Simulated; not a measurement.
# CaHfF6: one candidate of a structure search, part 3 of 3

Where does this trial cell of CaHfF6 go when cell and atoms are let free?

DFT PBE, scalar-relativistic, plane waves, PAW. Earlier steps stand in the parts before.

## 4. Final relaxation

The end of the coarse run is made exact in the group found at a tolerance of 0.06 Å and reduced to its primitive cell.

input.yaml reads:

```yaml
crystal:
  lattice:
    - [0.0, 3.4252540352, 3.4252540352]
    - [3.4252540352, 0.0, 3.4252540352]
    - [3.4252540352, 3.4252540352, 0.0]
  atoms:
    - { symbol: Ca, position: [0.5, 0.5, 0.5] }
    - { symbol: Hf, position: [0.0, 0.0, 0.0] }
    - { symbol: F, position: [0.5, 0.0, 0.0] }
    - { symbol: F, position: [0.0, 0.5, 0.5] }
    - { symbol: F, position: [0.0, 0.5, 0.0] }
    - { symbol: F, position: [0.5, 0.0, 0.5] }
    - { symbol: F, position: [0.0, 0.0, 0.5] }
    - { symbol: F, position: [0.5, 0.5, 0.0] }
basis:
  ecutwfc: 420
kpoints:
  mp_grid: { grid: [6, 6, 6] }
hamiltonian:
  xc: pbe
scf:
  occupations: { method: gaussian, width: 0.02 }
output:
  forces: true
  stress: true
  eigenvalues: true
  write_density: true
  write_potential: true
  elf: true
  volumetric_format: npy
relax:
  adjacent_minimum: "off"
  f_tol: 0.01
  max_steps: 80
  cell: { stress_tol: 0.05 }
```

Command:

```bash
dft run input.yaml --threads 1 --pin off --max-ram 2048MiB --backend cpu --events-out ev --progress --plain --runs-dir out
```

Output, cut to the lines that bear on the results:

```text
Warning: RAYON_NUM_THREADS=1 ignored (pool sized by the plan → 1); use --threads N
[...]
Pseudopotentials: kind: paw
Pseudopotential: Ca, paw, valence charge 10, recommended cutoff 420 eV (normal), Ca.paw
Pseudopotential: Hf, paw, valence charge 26, recommended cutoff 420 eV (normal), Hf.paw
Pseudopotential: F, paw, valence charge 7, recommended cutoff 420 eV (normal), F.paw
Functional definition: PBE
[...]
Crystal: 8 atoms, lattice volume = 80.373 Å³
[...]
  cell:  # Å, volume = 80.3727 Å³
    - [0.0, 3.4252540352, 3.4252540352]
    - [3.4252540352, 0.0, 3.4252540352]
    - [3.4252540352, 3.4252540352, 0.0]
  atoms:
    - { symbol: Ca, position: [0.5, 0.5, 0.5] }
    - { symbol: Hf, position: [0.0, 0.0, 0.0] }
    - { symbol: F, position: [0.5, 0.0, 0.0] }
    - { symbol: F, position: [0.0, 0.5, 0.5] }
    - { symbol: F, position: [0.0, 0.5, 0.0] }
    - { symbol: F, position: [0.5, 0.0, 0.5] }
    - { symbol: F, position: [0.0, 0.0, 0.5] }
    - { symbol: F, position: [0.5, 0.5, 0.0] }
```

Wall time 5.1 s (1 thread of Intel Xeon 6975P-C (Granite Rapids), shared host); peak memory 0.47 GiB.

Relaxation path:

```
step  E - E(step 1) (eV/cell)  largest force component (eV/Å)  pressure (GPa)  volume (Å³)
   1                   0.0000                          0.0000            0.01        80.37
   2                   0.0000                          0.0000            0.01        80.37
```

Step 1 is the start. Step 2 repeats the geometry before it on a plane-wave basis chosen anew for that cell, so its energy need not be comparable with the rows above.

Lengths and angles in the start's conventional setting:

|  | before | after | change |
| --- | --- | --- | --- |
| a (Å) | 6.851 | 6.851 | 0.0 % |
| b (Å) | 6.851 | 6.851 | 0.0 % |
| c (Å) | 6.851 | 6.851 | 0.0 % |
| volume (Å³/atom) | 10.05 | 10.05 | 0.0 % |
| shortest distance (Å) | 2.422 | 2.422 | 0.0 % |
| space group (0.01 Å) | Fm-3m | Fm-3m | same |

The run keeps the 48 symmetry operations of the start, so it could not have lowered the symmetry.

Axes a, b and c in the maps are those of this run's conventional cell (a, b, c = 6.851, 6.851, 6.851 Å).

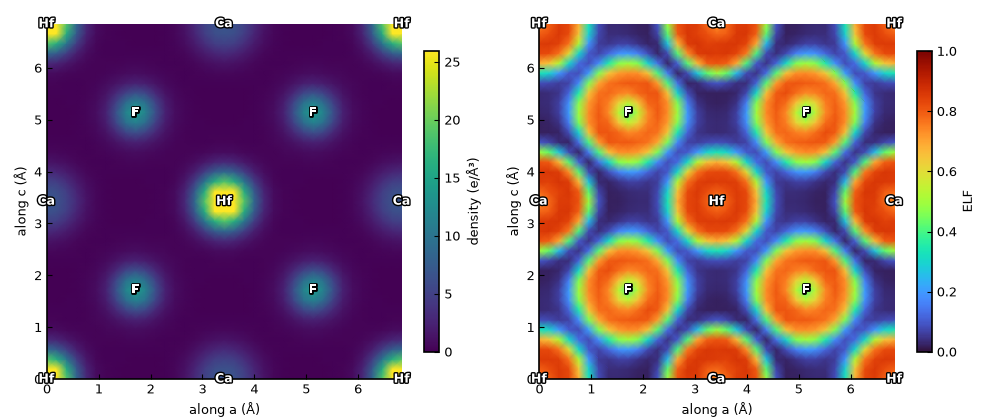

Density (left) and ELF (right) in a lattice plane of the grid's cell (edges 6.85 and 6.85 Å, at 0.000 of the third edge), which holds Ca and Hf and F. Only atoms in the plane are labelled; the density scale stops at 25.93 e/Å³. Both are smooth fields of the valence electrons: close to the nuclei they are not physical.

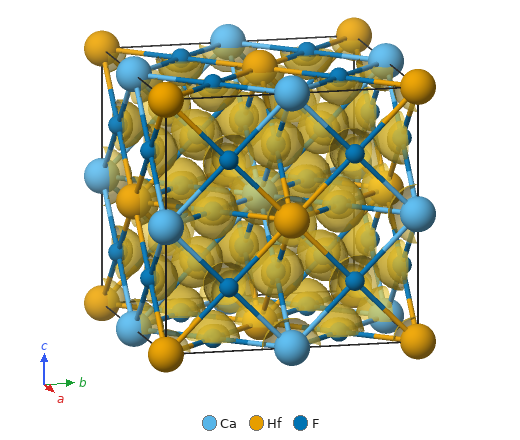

Surface of ELF = 0.78, drawn in one cell.

Outside the cores ELF peaks at 0.84 in the shell around F, 0.6 Å from F.

## 5. Changing settings: starting moments, spin_polarized true

input.yaml reads:

```yaml
crystal:
  lattice:
    - [0.0, 3.4252540352, 3.4252540352]
    - [3.4252540352, 0.0, 3.4252540352]
    - [3.4252540352, 3.4252540352, 0.0]
  atoms:
    - { symbol: Ca, position: [0.5, 0.5, 0.5], spin: 0.2 }
    - { symbol: Hf, position: [0.0, 0.0, 0.0], spin: 0.2 }
    - { symbol: F, position: [0.5, 0.0, 0.0], spin: 0.2 }
    - { symbol: F, position: [0.0, 0.5, 0.5], spin: 0.2 }
    - { symbol: F, position: [0.0, 0.5, 0.0], spin: 0.2 }
    - { symbol: F, position: [0.5, 0.0, 0.5], spin: 0.2 }
    - { symbol: F, position: [0.0, 0.0, 0.5], spin: 0.2 }
    - { symbol: F, position: [0.5, 0.5, 0.0], spin: 0.2 }
basis:
  ecutwfc: 420
kpoints:
  mp_grid: { grid: [6, 6, 6] }
hamiltonian:
  xc: pbe
scf:
  occupations: { method: gaussian, width: 0.02 }
output:
  forces: true
  eigenvalues: true
  stress: true
magnetization:
  spin_polarized: true
```

Command:

```bash
dft run input.yaml --threads 1 --pin off --max-ram 2048MiB --backend cpu --events-out ev --progress --plain --runs-dir out
```

Output, cut to the lines that bear on the results:

```text
Warning: RAYON_NUM_THREADS=1 ignored (pool sized by the plan → 1); use --threads N
[...]
[... 5 set-up lines as earlier in the session ...]
[...]
Crystal: 8 atoms, lattice volume = 80.373 Å³
Basis set: ecut = 420 eV, 1591 PW (Γ), exchange–correlation on 72×72×72 points (8 copies of the dense FFT grid, shifted against one another)
[...]
WARN: the starting moments were not kept: the SCF closed with an absolute magnetisation of 7.2e-7 μB, where they sum to 1.6 μB in size (8 sites). That is at most 0.1 of that sum. Measured as dr2_m measures the in/out step, that magnetisation stands 8.0e-14 eV from none, at or under the [...]
  atom   2  Hf    -0.00000000    -0.00000000    -0.00000000
  atom   3  F      0.00000000    -0.00000000     0.00000000
  atom   4  F      0.00000000    -0.00000000    -0.00000000
  atom   5  F      0.00000000    -0.00000000     0.00000000
  atom   6  F      0.00000000    -0.00000000     0.00000000
  atom   7  F      0.00000000    -0.00000000     0.00000000
  atom   8  F      0.00000000    -0.00000000     0.00000000
[...]
--- Stress (GPa, compression-positive) ---
        0.010005       0.000000      -0.000000
        0.000000       0.010005       0.000000
        0.000000      -0.000000       0.010005
  P = ⅓ Tr σ = 0.0100 GPa (0.100 kbar)
--- Band table (eV; the first three rows and the last of 32) ---
[...]
```

Run time: 6.6 s. Hardware: 1 thread of Intel Xeon 6975P-C (Granite Rapids), shared host; peak memory 0.5 GiB.

```csv
run,ending,energy change,pressure (GPa),gap (eV),force (eV/Å),cycles,time
step 4,converged,0,0.0,2.61,0.00,-,5.1 s
variant,converged,0.0 meV/atom,0.0,2.61,0.00,14,6.6 s
```

With the changed spin polarisation the energy stays within 0.5 meV/atom: no moment survives, so both runs end on the same non-magnetic state.

## 6. What came out

This closing draws on all 3 parts. Changes of volume or cell count from the first structure of part 1.

```
                                                              quantity                                                                      value
                                symmetry at the end (tolerance 0.02 Å)                                                space group Fm-3m (No. 225)
                                                     conventional cell  a = 6.851 Å, b = 6.851 Å, c = 6.851 Å, α = 90.00°, β = 90.00°, γ = 90.00°
                                                                volume                                                              10.05 Å³/atom
energy over the elements (uncorrected; H, N, O, F and Cl as molecules)                                                              -3.06 eV/atom
                                                       gap on the mesh                                                                    2.61 eV
```

**Reading.** The space group Fm-3m (No. 225) is kept, and the volume per atom shrinks by 26.0 % from the first guess. It lies below the elements, which doesn't yet make it stable: competing phases were not computed in this session. No finished test with a distortion of lower symmetry is shown, so the end may be a saddle point. These runs have no spin-orbit coupling; with Hf it would split and shift bands.
